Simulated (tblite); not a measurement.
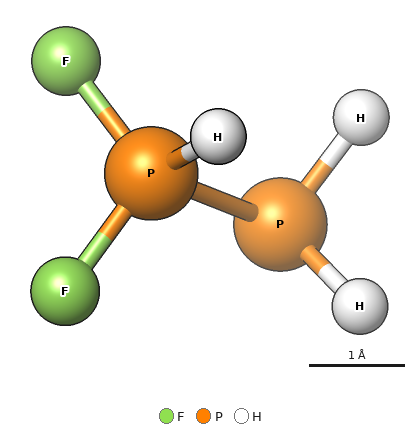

*The input geometry (ball-and-stick view, seen at a tilt).*

Bond lengths as drawn: F–P 1.56 to 1.57 Å, H–P 1.41 to 1.43 Å and P–P 2.16 Å.

# Geometry relaxation, with input and output: P2H3F2 (charge +1)

P2H3F2, charge +1, SMILES F[PH+](F)P, computed with GFN2-xTB geometry optimisation, gas phase (tblite 0.8.0).

Input file:
```
{"job": {"kind": "relax", "xc": "GFN2-xTB", "basis": "xTB"}, "charge": 1, "multiplicity": 1}
F     -1.364400     1.443000    -0.527000
P     -0.794700     0.075500    -0.027700
F     -1.589000    -1.098200    -0.705100
P      1.279000    -0.062700    -0.616500
H     -0.940200    -0.018100     1.389600
H      1.611200    -1.209900     0.155700
H      1.801400     0.875300     0.303900
```

The first line tells a small driver script what to run in tblite; the rest is the geometry in Å.

Run as:
```bash
OMP_NUM_THREADS=1 python <driver script> task.json out
```

Log:
```
step      E/eV     max force
  0    -425.08558    2.311
  1    -425.21773    1.259
  2    -425.48773    1.308
  3    -425.56710    1.002
  4    -425.59328    0.308
  5    -425.59781    0.285
  6    -425.60621    0.471
  7    -425.62074    0.767
  8    -425.64151    0.854
  9    -425.65959    0.627
 10    -425.67060    0.275
 11    -425.67737    0.282
 12    -425.68243    0.233
 13    -425.68718    0.257
 14    -425.69042    0.178
 15    -425.69187    0.103
 16    -425.69254    0.092
 17    -425.69305    0.062
 18    -425.69336    0.035
 19    -425.69349    0.033
 20    -425.69357    0.026
 21    -425.69367    0.034
 22    -425.69376    0.030
 23    -425.69381    0.016
 24    -425.69382    0.005
```

Trajectory as extended XYZ (Å, eV, eV/Å), 25 frames, from step=0 to step=24:
```
7
Properties=species:S:1:pos:R:3:forces:R:3 step=0 energy=-425.08558
F    -1.3644    1.4430   -0.5270   -0.4980  -0.5300   0.0330
P    -0.7947    0.0755   -0.0277    1.7730  -0.4260   1.4200
F    -1.5890   -1.0982   -0.7051   -0.2780   0.7510   0.1860
P     1.2790   -0.0627   -0.6165    1.0650  -0.1490  -0.8730
H    -0.9402   -0.0181    1.3896   -1.1110   0.1610  -0.7100
H     1.6112   -1.2099    0.1557   -0.4650   0.3430  -0.0560
H     1.8014    0.8753    0.3039   -0.4860  -0.1490  -0.0010
7
Properties=species:S:1:pos:R:3:forces:R:3 step=1 energy=-425.21773
F    -1.3715    1.4354   -0.5266   -0.1960  -0.8870   0.2610
P    -0.7694    0.0694   -0.0074    1.1480  -0.1440   0.4960
F    -1.5929   -1.0875   -0.7025   -0.0230   0.8740   0.3780
P     1.2942   -0.0648   -0.6290    0.9100  -0.0860  -0.7610
H    -0.9561   -0.0158    1.3795   -1.0660   0.1240  -0.3200
H     1.6046   -1.2050    0.1549   -0.3700   0.2570  -0.0350
H     1.7944    0.8731    0.3039   -0.4040  -0.1360  -0.0190
7
Properties=species:S:1:pos:R:3:forces:R:3 step=2 energy=-425.48773
F    -1.3889    1.3836   -0.5133    0.4030  -0.9940   0.5380
P    -0.6855    0.0556    0.0392   -0.1930   0.2570  -1.2680
F    -1.5984   -1.0329   -0.6810    0.4590   0.6950   0.5780
P     1.3555   -0.0714   -0.6799    0.3340   0.0880  -0.2490
H    -1.0257   -0.0072    1.3527   -0.8480   0.0390   0.5410
H     1.5792   -1.1870    0.1523   -0.0490   0.0150  -0.0210
H     1.7671    0.8642    0.3030   -0.1060  -0.0990  -0.1200
7
Properties=species:S:1:pos:R:3:forces:R:3 step=3 energy=-425.56710
F    -1.3911    1.3489   -0.5005    0.4320  -0.5350   0.3860
P    -0.6504    0.0523    0.0428   -0.5030   0.2620  -0.8260
F    -1.5945   -1.0003   -0.6640    0.3960   0.2550   0.3580
P     1.3868   -0.0729   -0.7053    0.0970   0.1000  -0.0030
H    -1.0687   -0.0028    1.3486   -0.5330   0.0280   0.3020
H     1.5676   -1.1790    0.1507    0.0790  -0.0450  -0.0570
H     1.7537    0.8587    0.3006    0.0320  -0.0660  -0.1600
7
Properties=species:S:1:pos:R:3:forces:R:3 step=4 energy=-425.59328
F    -1.3859    1.3289   -0.4902    0.1890   0.0490   0.1150
P    -0.6429    0.0541    0.0365   -0.1840   0.0770  -0.0610
F    -1.5876   -0.9848   -0.6526    0.1360  -0.1450   0.0670
P     1.4012   -0.0720   -0.7153   -0.0490   0.0510   0.0770
H    -1.0947   -0.0003    1.3491   -0.3060   0.0290   0.0240
H     1.5642   -1.1763    0.1487    0.1190  -0.0430  -0.0870
H     1.7489    0.8554    0.2967    0.0950  -0.0190  -0.1360
7
Properties=species:S:1:pos:R:3:forces:R:3 step=5 energy=-425.59781
F    -1.3821    1.3292   -0.4878    0.0840   0.1750   0.0320
P    -0.6467    0.0557    0.0343   -0.0090  -0.0190   0.1510
F    -1.5847   -0.9870   -0.6510    0.0630  -0.1820   0.0060
P     1.4005   -0.0710   -0.7139   -0.0660   0.0160   0.0340
H    -1.1006    0.0002    1.3500   -0.2800   0.0320  -0.0390
H     1.5664   -1.1771    0.1472    0.1090  -0.0320  -0.0870
H     1.7506    0.8550    0.2941    0.0990   0.0090  -0.0980
7
Properties=species:S:1:pos:R:3:forces:R:3 step=6 energy=-425.60621
F    -1.3739    1.3333   -0.4828   -0.0420   0.2860  -0.0740
P    -0.6522    0.0575    0.0342    0.1810  -0.1410   0.4110
F    -1.5783   -0.9942   -0.6478   -0.0100  -0.1760  -0.0640
P     1.3980   -0.0690   -0.7116   -0.0920  -0.0500  -0.0520
H    -1.1183    0.0019    1.3507   -0.2370   0.0340  -0.1160
H     1.5724   -1.1791    0.1425    0.0930  -0.0150  -0.0820
H     1.7557    0.8546    0.2877    0.1080   0.0620  -0.0230
7
Properties=species:S:1:pos:R:3:forces:R:3 step=7 energy=-425.62074
F    -1.3586    1.3428   -0.4732   -0.1510   0.3220  -0.1880
P    -0.6581    0.0586    0.0410    0.3180  -0.2390   0.6560
F    -1.5652   -1.0083   -0.6411   -0.0700  -0.1140  -0.1380
P     1.3937   -0.0666   -0.7102   -0.1420  -0.1380  -0.1520
H    -1.1603    0.0063    1.3499   -0.1590   0.0310  -0.1830
H     1.5851   -1.1827    0.1317    0.0760   0.0080  -0.0730
H     1.7667    0.8548    0.2748    0.1280   0.1310   0.0780
7
Properties=species:S:1:pos:R:3:forces:R:3 step=8 energy=-425.64151
F    -1.3341    1.3589   -0.4585   -0.1800   0.1970  -0.2600
P    -0.6631    0.0577    0.0611    0.3020  -0.2440   0.7610
F    -1.5431   -1.0300   -0.6304   -0.0830   0.0250  -0.1850
P     1.3861   -0.0649   -0.7123   -0.2040  -0.1930  -0.1910
H    -1.2359    0.0142    1.3461   -0.0440   0.0180  -0.2090
H     1.6070   -1.1881    0.1123    0.0640   0.0300  -0.0600
H     1.7865    0.8570    0.2546    0.1450   0.1670   0.1440
7
Properties=species:S:1:pos:R:3:forces:R:3 step=9 energy=-425.65959
F    -1.3100    1.3735   -0.4458   -0.1110  -0.0460  -0.2310
P    -0.6654    0.0548    0.0909    0.1400  -0.1430   0.5940
F    -1.5202   -1.0489   -0.6207   -0.0380   0.1790  -0.1600
P     1.3763   -0.0659   -0.7178   -0.2210  -0.1370  -0.0890
H    -1.3161    0.0228    1.3395    0.0390   0.0020  -0.1600
H     1.6301   -1.1929    0.0914    0.0610   0.0350  -0.0490
H     1.8086    0.8614    0.2355    0.1290   0.1100   0.0960
7
Properties=species:S:1:pos:R:3:forces:R:3 step=10 energy=-425.67060
F    -1.2960    1.3779   -0.4406   -0.0240  -0.2220  -0.1490
P    -0.6647    0.0517    0.1178    0.0010  -0.0320   0.2730
F    -1.5058   -1.0549   -0.6162    0.0130   0.2520  -0.0980
P     1.3679   -0.0683   -0.7231   -0.1950  -0.0250   0.0560
H    -1.3669    0.0282    1.3329    0.0400  -0.0090  -0.0420
H     1.6450   -1.1949    0.0775    0.0700   0.0190  -0.0380
H     1.8238    0.8651    0.2246    0.0960   0.0160  -0.0030
7
Properties=species:S:1:pos:R:3:forces:R:3 step=11 energy=-425.67737
F    -1.2903    1.3733   -0.4410    0.0350  -0.2690  -0.0770
P    -0.6622    0.0492    0.1373   -0.0740   0.0430  -0.0150
F    -1.4987   -1.0503   -0.6155    0.0380   0.2310  -0.0500
P     1.3613   -0.0702   -0.7258   -0.1500   0.0620   0.1510
H    -1.3921    0.0308    1.3284   -0.0010  -0.0150   0.0920
H     1.6529   -1.1949    0.0701    0.0810  -0.0050  -0.0270
H     1.8324    0.8670    0.2193    0.0720  -0.0480  -0.0740
7
Properties=species:S:1:pos:R:3:forces:R:3 step=12 energy=-425.68243
F    -1.2871    1.3646   -0.4438    0.0570  -0.2230  -0.0340
P    -0.6602    0.0477    0.1520   -0.1130   0.0760  -0.1780
F    -1.4941   -1.0417   -0.6167    0.0360   0.1590  -0.0290
P     1.3539   -0.0707   -0.7251   -0.0850   0.0960   0.1750
H    -1.4079    0.0322    1.3268   -0.0360  -0.0170   0.1840
H     1.6594   -1.1947    0.0648    0.0840  -0.0190  -0.0180
H     1.8394    0.8675    0.2150    0.0580  -0.0720  -0.1000
7
Properties=species:S:1:pos:R:3:forces:R:3 step=13 energy=-425.68718
F    -1.2832    1.3549   -0.4484    0.0430  -0.1180  -0.0150
P    -0.6608    0.0468    0.1648   -0.1230   0.0720  -0.2140
F    -1.4893   -1.0324   -0.6196    0.0110   0.0640  -0.0220
P     1.3434   -0.0696   -0.7206    0.0110   0.0780   0.1340
H    -1.4234    0.0332    1.3286   -0.0540  -0.0170   0.2160
H     1.6683   -1.1953    0.0590    0.0680  -0.0150  -0.0130
H     1.8483    0.8673    0.2091    0.0440  -0.0640  -0.0860
7
Properties=species:S:1:pos:R:3:forces:R:3 step=14 energy=-425.69042
F    -1.2800    1.3487   -0.4531   -0.0020  -0.0110  -0.0230
P    -0.6648    0.0471    0.1709   -0.0890   0.0340  -0.1200
F    -1.4861   -1.0267   -0.6235   -0.0250  -0.0050  -0.0270
P     1.3343   -0.0676   -0.7138    0.0890   0.0230   0.0470
H    -1.4333    0.0333    1.3341   -0.0490  -0.0130   0.1710
H     1.6766   -1.1963    0.0546    0.0410   0.0020  -0.0100
H     1.8566    0.8665    0.2036    0.0360  -0.0310  -0.0370
7
Properties=species:S:1:pos:R:3:forces:R:3 step=15 energy=-425.69187
F    -1.2791    1.3477   -0.4562   -0.0380   0.0360  -0.0360
P    -0.6692    0.0478    0.1706   -0.0390  -0.0020  -0.0080
F    -1.4859   -1.0259   -0.6263   -0.0480  -0.0190  -0.0320
P     1.3313   -0.0664   -0.7091    0.0970  -0.0180  -0.0240
H    -1.4354    0.0328    1.3398   -0.0330  -0.0080   0.0970
H     1.6809   -1.1970    0.0530    0.0240   0.0110  -0.0030
H     1.8608    0.8658    0.2011    0.0370   0.0010   0.0070
7
Properties=species:S:1:pos:R:3:forces:R:3 step=16 energy=-425.69254
F    -1.2797    1.3483   -0.4582   -0.0500   0.0360  -0.0350
P    -0.6721    0.0483    0.1693   -0.0090  -0.0160   0.0460
F    -1.4871   -1.0263   -0.6282   -0.0510  -0.0100  -0.0260
P     1.3321   -0.0661   -0.7074    0.0700  -0.0280  -0.0530
H    -1.4356    0.0324    1.3443   -0.0170  -0.0050   0.0360
H     1.6828   -1.1971    0.0527    0.0190   0.0080   0.0050
H     1.8630    0.8654    0.2004    0.0370   0.0140   0.0270
7
Properties=species:S:1:pos:R:3:forces:R:3 step=17 energy=-425.69305
F    -1.2814    1.3486   -0.4603   -0.0450   0.0190  -0.0200
P    -0.6743    0.0484    0.1687    0.0080  -0.0170   0.0530
F    -1.4891   -1.0259   -0.6300   -0.0430   0.0030  -0.0110
P     1.3344   -0.0663   -0.7072    0.0300  -0.0180  -0.0510
H    -1.4355    0.0318    1.3484   -0.0040  -0.0010  -0.0120
H     1.6843   -1.1969    0.0528    0.0200   0.0010   0.0120
H     1.8649    0.8653    0.2006    0.0340   0.0130   0.0290
7
Properties=species:S:1:pos:R:3:forces:R:3 step=18 energy=-425.69336
F    -1.2836    1.3479   -0.4621   -0.0300   0.0010   0.0010
P    -0.6752    0.0483    0.1690    0.0080  -0.0080   0.0230
F    -1.4915   -1.0246   -0.6313   -0.0300   0.0080   0.0060
P     1.3370   -0.0668   -0.7083   -0.0010  -0.0010  -0.0260
H    -1.4352    0.0314    1.3510    0.0020   0.0010  -0.0350
H     1.6853   -1.1965    0.0532    0.0220  -0.0030   0.0140
H     1.8665    0.8652    0.2014    0.0280   0.0020   0.0170
7
Properties=species:S:1:pos:R:3:forces:R:3 step=19 energy=-425.69349
F    -1.2852    1.3470   -0.4629   -0.0170  -0.0060   0.0130
P    -0.6752    0.0482    0.1694    0.0020   0.0010  -0.0080
F    -1.4931   -1.0233   -0.6317   -0.0200   0.0060   0.0150
P     1.3383   -0.0670   -0.7093   -0.0100   0.0070   0.0000
H    -1.4349    0.0312    1.3515    0.0010   0.0010  -0.0330
H     1.6859   -1.1963    0.0538    0.0220  -0.0020   0.0090
H     1.8675    0.8651    0.2021    0.0220  -0.0070   0.0040
7
Properties=species:S:1:pos:R:3:forces:R:3 step=20 energy=-425.69357
F    -1.2864    1.3464   -0.4630   -0.0100  -0.0070   0.0170
P    -0.6750    0.0481    0.1696   -0.0030   0.0050  -0.0250
F    -1.4943   -1.0224   -0.6316   -0.0130   0.0020   0.0160
P     1.3389   -0.0670   -0.7099   -0.0080   0.0080   0.0170
H    -1.4349    0.0311    1.3510   -0.0010   0.0010  -0.0230
H     1.6867   -1.1962    0.0542    0.0190   0.0030   0.0020
H     1.8684    0.8649    0.2026    0.0160  -0.0130  -0.0050
7
Properties=species:S:1:pos:R:3:forces:R:3 step=21 energy=-425.69367
F    -1.2880    1.3458   -0.4627   -0.0020  -0.0040   0.0160
P    -0.6750    0.0480    0.1696   -0.0080   0.0070  -0.0320
F    -1.4960   -1.0216   -0.6311   -0.0060  -0.0020   0.0140
P     1.3393   -0.0669   -0.7103   -0.0010   0.0040   0.0300
H    -1.4353    0.0311    1.3499   -0.0030   0.0010  -0.0100
H     1.6883   -1.1961    0.0547    0.0120   0.0100  -0.0060
H     1.8702    0.8645    0.2029    0.0080  -0.0160  -0.0120
7
Properties=species:S:1:pos:R:3:forces:R:3 step=22 energy=-425.69376
F    -1.2895    1.3457   -0.4621    0.0020   0.0000   0.0100
P    -0.6755    0.0480    0.1692   -0.0090   0.0060  -0.0230
F    -1.4978   -1.0214   -0.6303    0.0000  -0.0050   0.0070
P     1.3394   -0.0667   -0.7100    0.0060  -0.0020   0.0290
H    -1.4365    0.0312    1.3486   -0.0030   0.0000   0.0000
H     1.6905   -1.1958    0.0548    0.0030   0.0140  -0.0100
H     1.8726    0.8638    0.2028    0.0010  -0.0130  -0.0130
7
Properties=species:S:1:pos:R:3:forces:R:3 step=23 energy=-425.69381
F    -1.2901    1.3461   -0.4616    0.0020   0.0020   0.0020
P    -0.6762    0.0481    0.1688   -0.0050   0.0020  -0.0060
F    -1.4986   -1.0217   -0.6298    0.0020  -0.0030   0.0010
P     1.3393   -0.0666   -0.7092    0.0070  -0.0050   0.0140
H    -1.4378    0.0313    1.3478   -0.0010   0.0000   0.0030
H     1.6923   -1.1955    0.0545   -0.0010   0.0110  -0.0070
H     1.8744    0.8633    0.2024   -0.0020  -0.0070  -0.0070
7
Properties=species:S:1:pos:R:3:forces:R:3 step=24 energy=-425.69382
F    -1.2899    1.3464   -0.4614    0.0000   0.0010   0.0000
P    -0.6765    0.0482    0.1688   -0.0020   0.0000   0.0020
F    -1.4986   -1.0221   -0.6296    0.0010  -0.0010  -0.0010
P     1.3392   -0.0666   -0.7088    0.0030  -0.0030   0.0030
H    -1.4385    0.0314    1.3477    0.0000   0.0000   0.0010
H     1.6928   -1.1954    0.0542   -0.0010   0.0050  -0.0020
H     1.8748    0.8631    0.2020   -0.0020  -0.0030  -0.0010
```

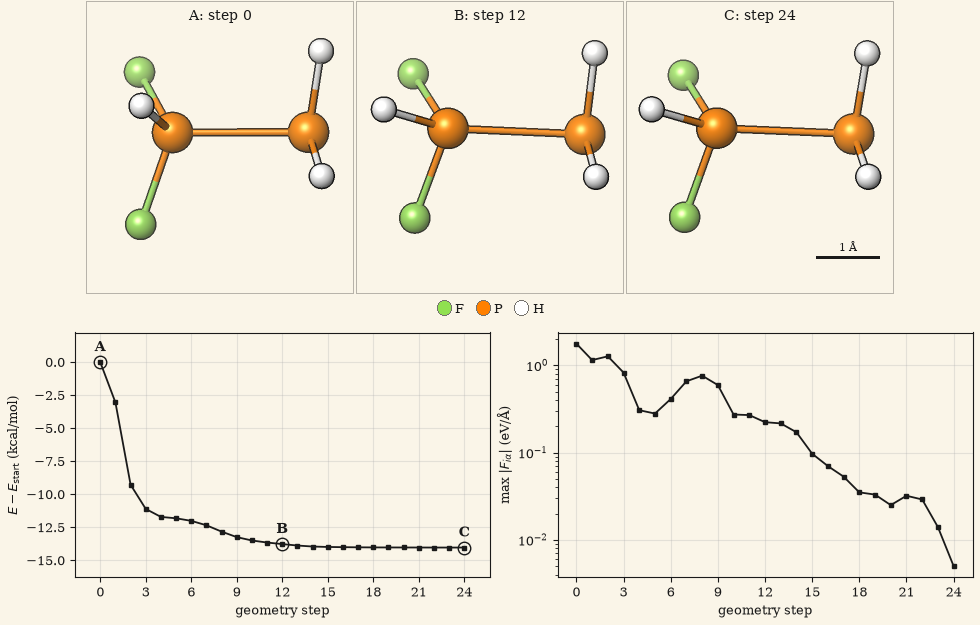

*Frames of the relaxation (ball-and-stick view, seen at a tilt) above the curves, on which the letters mark them (steps are counted from 0).*

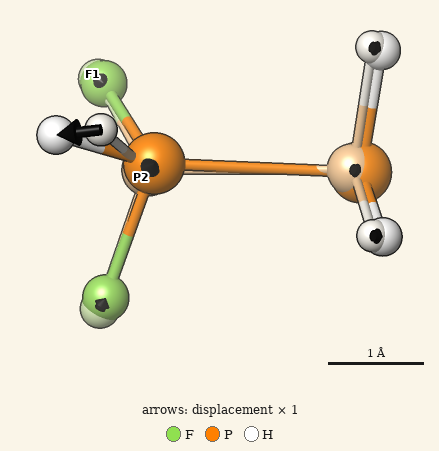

*Start (faint) and end (solid) with the displacements as black arrows, at true length (ball-and-stick view, seen at a tilt). The two geometries are laid on each other by the best rigid fit.*

The largest move after the best rigid fit is that of H5, 0.50 Å. By element the largest moves are H 0.50 Å, P 0.23 Å, F 0.14 Å. Distances before and after: P2–P4 2.160 → 2.201 Å, P2–H5 1.428 → 1.404 Å, P4–H6 1.422 → 1.408 Å, P4–H7 1.414 → 1.407 Å. Among the angles that change: P4–P2–H5 111.4° → 146.2°, F1–P2–H5 109.7° → 97.8°, F3–P2–H5 109.1° → 97.7°. Over 24 geometry steps the energy falls by 14.0 kcal/mol. The largest force component goes from 1.8 to 0.005 eV/Å. (Atoms are counted from 1 in the order of the input.)

Key numbers:

```json
{"quantity": "outcome", "value": "converged"}
{"quantity": "total energy", "value": "−425.6938 eV"}
{"quantity": "hardware", "value": "1 CPU thread, shared host"}
{"quantity": "peak memory", "value": "0.18 GiB"}
```

The GFN2-xTB geometry optimisation behind this (7 atoms in its input) took 0.09 s (wall time) on one thread of Arm Neoverse V1. The machine was shared with other jobs, which can slow a run.
